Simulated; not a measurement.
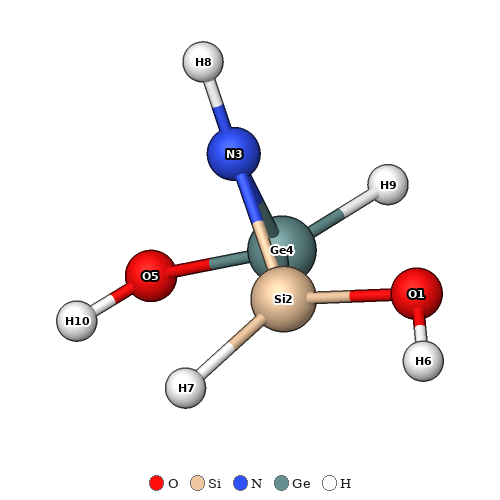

The system is GeH5NO2Si, SMILES O[SiH]1[NH][GeH]1[OH]; the picture shows the reference structure. The first coordinate is: dihedral Si2–Ge4–O5–H10; the second: dihedral H6–O1–Si2–Ge4. Nothing is relaxed (all other coordinates rigid). The scan uses a 9 × 9 grid. Energies are in cm⁻¹, from the lowest grid point. Theory: RKS PBE0-D4/def2-SVP.

Its coordinates:

```yaml
atoms:
  - { symbol: O, position_ang: [-0.1443, 0.3020, 2.4790] }
  - { symbol: Si, position_ang: [0.0584, 0.6220, 0.8620] }
  - { symbol: N, position_ang: [1.0557, -0.4444, -0.0215] }
  - { symbol: Ge, position_ang: [-0.6077, -0.7678, -0.8496] }
  - { symbol: O, position_ang: [-0.6542, -0.4097, -2.5973] }
  - { symbol: H, position_ang: [-0.3622, 1.0527, 3.0397] }
  - { symbol: H, position_ang: [0.2237, 2.1043, 0.7263] }
  - { symbol: H, position_ang: [2.0115, -0.7864, -0.0344] }
  - { symbol: H, position_ang: [-1.0791, -2.2280, -0.8130] }
  - { symbol: H, position_ang: [-0.4186, 0.5045, -2.7881] }
```

Range: dihedral Si2–Ge4–O5–H10 from −180 to 140°; dihedral H6–O1–Si2–Ge4 from −180 to 140°.

Question: What will the energy surface look like?

Answer: The lowest grid point is at dihedral Si2–Ge4–O5–H10 = −20°, dihedral H6–O1–Si2–Ge4 = 20°. Some other grid points that lie below all their computed neighbours, which need not make them true minima: dihedral Si2–Ge4–O5–H10 = −20°, dihedral H6–O1–Si2–Ge4 = −140° (352 cm⁻¹ higher); dihedral Si2–Ge4–O5–H10 = 140°, dihedral H6–O1–Si2–Ge4 = 20° (748 cm⁻¹ higher); dihedral Si2–Ge4–O5–H10 = −180°, dihedral H6–O1–Si2–Ge4 = −140° (1062 cm⁻¹ higher). The highest grid point, dihedral Si2–Ge4–O5–H10 = −100°, dihedral H6–O1–Si2–Ge4 = 140°, lies 2215 cm⁻¹ above the lowest.

| dihedral H6–O1–Si2–Ge4 ↓, dihedral Si2–Ge4–O5–H10 → | −180 | −140 | −100 | −60 | −20 | 20 | 60 | 100 | 140 |
| --- | --- | --- | --- | --- | --- | --- | --- | --- | --- |
| 140 | 1974 | 2164 | 2215 | 1752 | 1181 | 1243 | 1864 | 2200 | 2037 |
| 100 | 1948 | 2165 | 2194 | 1705 | 1151 | 1242 | 1852 | 2142 | 1971 |
| 60 | 1151 | 1407 | 1436 | 930 | 386 | 504 | 1104 | 1338 | 1140 |
| 20 | 753 | 1007 | 1048 | 551 | 0 | 101 | 697 | 941 | 748 |
| −20 | 1282 | 1515 | 1556 | 1068 | 500 | 569 | 1160 | 1442 | 1281 |
| −60 | 1739 | 1979 | 2017 | 1523 | 945 | 1005 | 1589 | 1873 | 1725 |
| −100 | 1420 | 1694 | 1750 | 1249 | 671 | 747 | 1334 | 1583 | 1400 |
| −140 | 1062 | 1341 | 1421 | 931 | 352 | 436 | 1039 | 1285 | 1071 |
| −180 | 1373 | 1603 | 1681 | 1214 | 635 | 704 | 1322 | 1621 | 1426 |

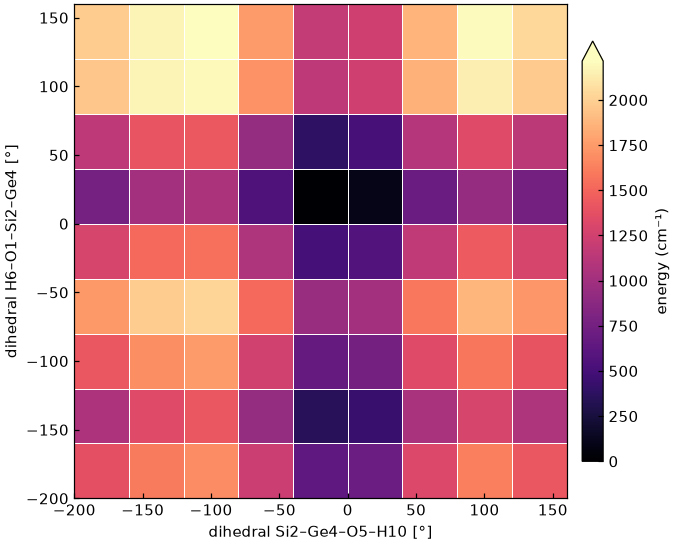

In the figure: one coloured cell a grid point, one colour for all values above the top of the scale.

Each point was launched as `dft run input.yaml --threads 1 --pin off --max-ram 2560MiB --backend cpu --events-out ev --progress --plain --runs-dir out`. The whole map (81 points run) took 9.7 min on 1 thread of Arm Neoverse V2, on a shared host.
